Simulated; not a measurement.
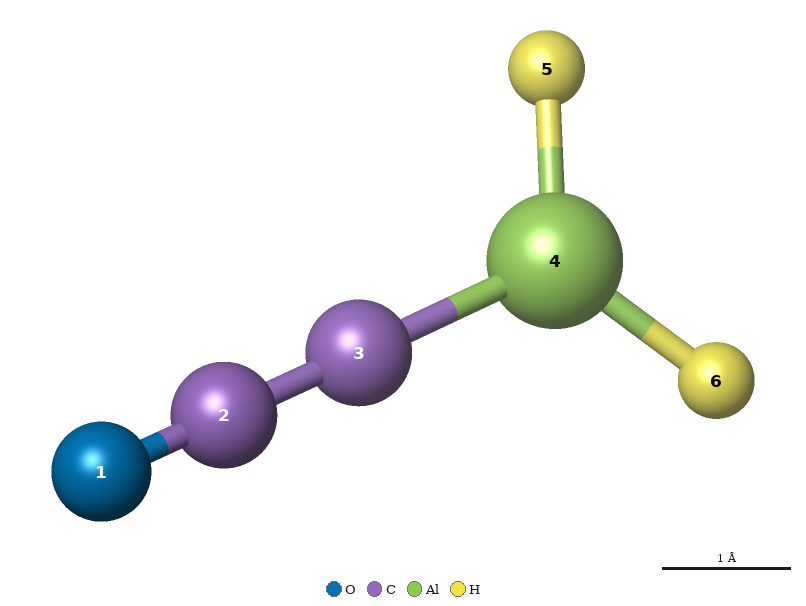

Orthographic view with a scale bar. State: neutral, doublet. The geometry was computed by an optimisation with PBE0-D4/def2-TZVP. No frequency run is at hand to confirm it as a minimum.

Give an XYZ file in the frame of the picture: x to the right, y up, z towards the viewer, origin at the mean of the atomic positions.

```xyz
6
C2H2AlO
O   -2.47  -1.15   1.29
C   -1.51  -0.71   0.79
C   -0.46  -0.22   0.24
Al   1.08   0.50  -0.56
H    1.01   2.00  -1.05
H    2.34  -0.43  -0.71
```

Cost: the PBE0-D4/def2-TZVP run behind this (6 atoms in its input) took 43 s on 2 threads of Arm Neoverse V2. The host was shared, and the program was a development build.
